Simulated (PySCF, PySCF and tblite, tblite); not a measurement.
# C8H14Ge: a path driven as rotation about a bond, and NMR exchange, part 2 of 2

PySCF and tblite. Atoms count from 0.

## 7. Shieldings, saddle of leg 1: B3LYP/pcSseg-1

Job settings and geometry (Å):

```
{"job": {"kind": "nmr", "xc": "B3LYP", "basis": "pcSseg-1", "pop": false}, "charge": 0, "multiplicity": 1}
C     -1.721661     1.430847     0.279361
Ge    -0.856516    -0.338022    -0.002083
C     -0.852796    -0.757035    -1.946565
C     -1.863597    -1.747304     0.989990
C      1.058285    -0.324227     0.731765
C      1.382254     1.035301     1.205501
C      2.313684     1.576663     0.399436
C      2.699134     0.606055    -0.588099
C      2.002644    -0.526906    -0.383945
H     -2.711823     1.435456    -0.167318
H     -1.823036     1.653395     1.336954
H     -1.132466     2.218072    -0.180392
H     -0.470778    -1.756216    -2.131136
H     -1.863266    -0.699164    -2.341056
H     -0.231298    -0.048764    -2.485446
H     -1.408254    -2.722773     0.845228
H     -2.889003    -1.795067     0.635981
H     -1.881230    -1.533338     2.054760
H      1.084360    -1.095171     1.499677
H      0.913091     1.492143     2.059161
H      2.730609     2.566441     0.470260
H      3.440676     0.778406    -1.348962
H      2.080988    -1.448792    -0.933072
```

Output:

```text
coarse grid: 83464 points
cycle   1  E = -2389.8964075161  dE =  2.568e-01  |g| = 1.149e+00  |ddm| = 4.400e+00
cycle   2  E = -2389.7796431326  dE =  1.168e-01  |g| = 1.359e+00  |ddm| = 1.665e+00
cycle   3  E = -2390.0714188237  dE = -2.918e-01  |g| = 1.131e-01  |ddm| = 1.081e+00
cycle   4  E = -2390.0724932087  dE = -1.074e-03  |g| = 8.091e-02  |ddm| = 1.889e-01
cycle   5  E = -2390.0742482358  dE = -1.755e-03  |g| = 1.421e-02  |ddm| = 8.607e-02
cycle   6  E = -2390.0742941642  dE = -4.593e-05  |g| = 4.600e-03  |ddm| = 1.646e-02
cycle   7  E = -2390.0742993407  dE = -5.177e-06  |g| = 8.822e-04  |ddm| = 4.408e-03
final grid: 177912 points
cycle   8  E = -2390.0742708460  dE = -3.478e-08  |g| = 1.152e-03  |ddm| = 4.446e-03
cycle   9  E = -2390.0742703632  dE =  4.828e-07  |g| = 1.785e-03  |ddm| = 2.976e-03
cycle  10  E = -2390.0742711956  dE = -8.324e-07  |g| = 2.510e-04  |ddm| = 1.795e-03
cycle  11  E = -2390.0742712098  dE = -1.416e-08  |g| = 6.023e-05  |ddm| = 2.407e-04
cycle  12  E = -2390.0742712106  dE = -8.777e-10  |g| = 4.312e-06  |ddm| = 6.161e-05
converged SCF energy = -2390.0742712106

GIAO shielding tensors (ppm)
atom      isotropic    diamagn.    paramagn.     s11        s22        s33       span
  0 C      177.969     251.221     -73.252    166.328    179.913    187.665     21.337
  1 Ge    1280.808    2756.911   -1476.103   1265.946   1284.816   1291.662     25.715
  2 C      177.961     251.221     -73.260    166.321    179.897    187.666     21.346
  3 C      177.953     250.517     -72.564    169.552    175.254    189.052     19.501
  4 C      126.105     250.483    -124.378    103.943    125.000    149.372     45.429
  5 C       39.021     254.995    -215.974    -67.952     30.873    154.142    222.094
  6 C       47.286     254.035    -206.749    -51.131     46.700    146.290    197.420
  7 C       47.285     254.028    -206.743    -51.127     46.699    146.283    197.410
  8 C       39.028     255.001    -215.974    -67.951     30.885    154.148    222.099
  9 H       31.835      30.658       1.177     26.499     28.875     40.131     13.632
 10 H       31.516      31.932      -0.416     27.355     28.554     38.639     11.284
 11 H       31.713      32.567      -0.854     26.395     30.644     38.101     11.706
 12 H       31.514      31.928      -0.414     27.357     28.548     38.638     11.281
 13 H       31.834      30.658       1.176     26.499     28.875     40.129     13.630
 14 H       31.712      32.567      -0.855     26.390     30.649     38.099     11.709
 15 H       31.234      31.394      -0.160     26.325     28.797     38.579     12.254
 16 H       31.488      30.021       1.467     26.686     28.357     39.421     12.735
 17 H       31.234      31.393      -0.159     26.324     28.797     38.579     12.255
 18 H       28.387      32.723      -4.336     24.630     26.155     34.376      9.747
 19 H       25.227      33.670      -8.442     22.910     23.901     28.871      5.961
 20 H       25.210      31.653      -6.443     23.533     24.055     28.042      4.509
 21 H       25.210      31.653      -6.443     23.533     24.055     28.042      4.509
 22 H       25.228      33.669      -8.441     22.911     23.901     28.871      5.961
```

It took 91 s on 1 thread of Arm Neoverse N1, shared host; peak memory 1.2 GiB.

Key values: HOMO -5.89 eV, LUMO -0.53 eV; dipole 1.22 D.

## 8. The path in numbers

Job settings and geometry (Å):

```
{"job": {"smiles": "[CH3][Ge]([CH3])([CH3])[CH]1C=CC=C1", "charge": 0, "mult": 1, "motion": "rotation", "what": "single bond", "atoms": [1, 4], "drives": [{"terms": [["t", [0, 1, 4, 5], 0.1111111111111111], ["t", [0, 1, 4, 8], 0.1111111111111111], ["t", [0, 1, 4, 18], 0.1111111111111111], ["t", [2, 1, 4, 5], 0.1111111111111111], ["t", [2, 1, 4, 8], 0.1111111111111111], ["t", [2, 1, 4, 18], 0.1111111111111111], ["t", [3, 1, 4, 5], 0.1111111111111111], ["t", [3, 1, 4, 8], 0.1111111111111111], ["t", [3, 1, 4, 18], 0.1111111111111111]], "by": -120, "n": 8}], "study": "path", "level": {"kind": "nmr", "xc": "B3LYP", "basis": "pcSseg-1"}, "fields": [200, 400, 700], "first": 0, "seed": 215, "kind": "path"}, "charge": 0, "multiplicity": 1}
C     -1.282740     1.502852    -0.360572
Ge    -0.794837    -0.410574    -0.165504
C     -1.112601    -1.391088    -1.872476
C     -1.846947    -1.254868     1.303105
C      1.186383    -0.560066     0.298748
C      1.406676     0.258357     1.502755
C      2.090846     1.368378     1.161818
C      2.413869     1.308391    -0.234206
C      1.927477     0.161704    -0.749010
H     -2.335808     1.603061    -0.607037
H     -1.092310     2.040439     0.562757
H     -0.698585     1.966202    -1.149167
H     -0.785363    -2.423919    -1.798042
H     -2.171428    -1.387168    -2.113622
H     -0.576315    -0.919853    -2.690240
H     -1.539736    -2.284039     1.463890
H     -2.904074    -1.251207     1.054559
H     -1.714637    -0.708638     2.231845
H      1.402483    -1.621773     0.394200
H      1.049977    -0.014451     2.480586
H      2.373384     2.176164     1.814833
H      2.969362     2.065399    -0.760637
H      2.030170    -0.196318    -1.758506
```

Output:

```text
stationary points (kcal/mol above the start)
  n  kind          group   xTB      DFT    lowest mode
  0  minimum      Cs       0.00     0.00      22.6
  1  saddle       Cs       1.74     2.99     -38.7
  2  minimum      C1       0.01     0.00      25.2

GFN2-xTB energies: T/K, barrier G, reaction G (kcal/mol), k forward, k back (1/s)
 150.00     2.31     0.03   2.68e+09   1.48e+09
 200.00     2.48     0.03   1.62e+10   8.87e+09
 250.00     2.65     0.04   5.02e+10   2.72e+10
 298.15     2.82     0.05   1.07e+11   5.79e+10
 350.00     3.00     0.05   1.97e+11   1.06e+11
 400.00     3.17     0.06   3.09e+11   1.66e+11
 500.00     3.52     0.07   6.05e+11   3.24e+11

B3LYP/pcSseg-1 + D3(BJ) energies: T/K, barrier G, reaction G (kcal/mol), k forward, k back (1/s)
 150.00     3.56     0.02   4.13e+07   2.24e+07
 200.00     3.72     0.03   7.11e+08   3.84e+08
 250.00     3.89     0.04    4.1e+09   2.21e+09
 298.15     4.06     0.04   1.31e+10   7.04e+09
 350.00     4.24     0.05   3.29e+10   1.76e+10
 400.00     4.41     0.05   6.47e+10   3.46e+10
 500.00     4.76     0.06   1.73e+11   9.21e+10
```

Barriers by level (kcal/mol; entropies in cal/(mol K)). Zero-point and thermal terms come from xTB in every row. ΔG‡ leaves symmetry out; the rate counts equivalent paths (a factor of 2); effective ΔG‡, where given, is the barrier that would give that rate by Eyring's equation alone:

| level | ΔE‡ | with zero-point | ΔH‡ | ΔS‡ | ΔG‡ (298 K) | ΔE of reaction | k at 298 K (1/s) | effective ΔG‡ |
| --- | --- | --- | --- | --- | --- | --- | --- | --- |
| GFN2-xTB | 1.74 | 1.90 | 1.19 | -5.4 | 2.82 | 0.00 | 1.1e+11 | 2.41 |
| B3LYP/pcSseg-1 + D3(BJ) | 2.99 | 3.14 | 2.44 | -5.4 | 4.06 | 0.00 | 1.3e+10 | 3.65 |

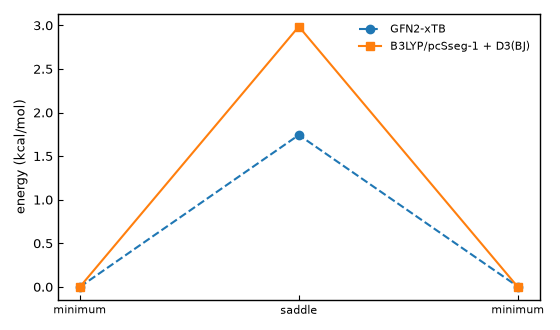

The xTB stationary points, at both levels.

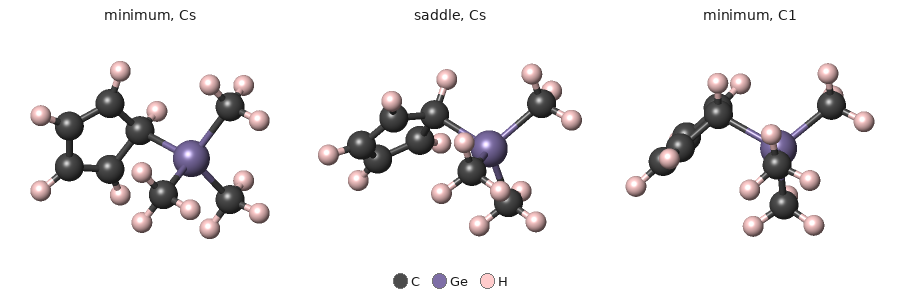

The stationary points in order.

Sites that the driver pairs across this motion, and where their lines would merge (no couplings; faster rotations or exchange between molecules can average them sooner):

| nucleus | sites: shielding (ppm) | proton frequency (MHz) | spread (Hz) | coalescence (K) | lines at 298 K |
| --- | --- | --- | --- | --- | --- |
| 13C | C0: 188.8; C2, C3: 178.1 | 200 | 538 | 77 | 1 |
| 13C | C0: 188.8; C2, C3: 178.1 | 400 | 1076 | 79 | 1 |
| 13C | C0: 188.8; C2, C3: 178.1 | 700 | 1883 | 81 | 1 |
| 1H | H9, H10, H11: 32.16; H12, H13, H14 and 3 more: 31.39 | 200 | 154 | 72 | 1 |
| 1H | H9, H10, H11: 32.16; H12, H13, H14 and 3 more: 31.39 | 400 | 308 | 75 | 1 |
| 1H | H9, H10, H11: 32.16; H12, H13, H14 and 3 more: 31.39 | 700 | 539 | 77 | 1 |

## 9. Summary of results

What follows sums up all 2 parts.

| quantity | value |
| --- | --- |
| barrier (B3LYP/pcSseg-1 + D3(BJ)) | ΔE‡ 3.0, ΔG‡(298 K) 4.1 kcal/mol |
| barrier (GFN2-xTB) | ΔE‡ 1.7 kcal/mol |
| rate at 298 K | 1.3e+10 s⁻¹ |
| end of the path | the start, renumbered or mirrored |
| coalescence of 13C C0 | 81 K at 700 MHz |

What this shows: The barrier is 3.0 kcal/mol at the DFT level (xTB: 1.7); with thermal terms and the count of paths the DFT value gives a rate of 1.3e+10 s⁻¹ at 298 K. An error of 1.4 kcal/mol changes that rate tenfold. The 13C lines of C0 and its partners, 1883 Hz apart at 700 MHz, merge at 81 K, so by this path alone the exchange at 298 K is fast for them; other paths were not followed.
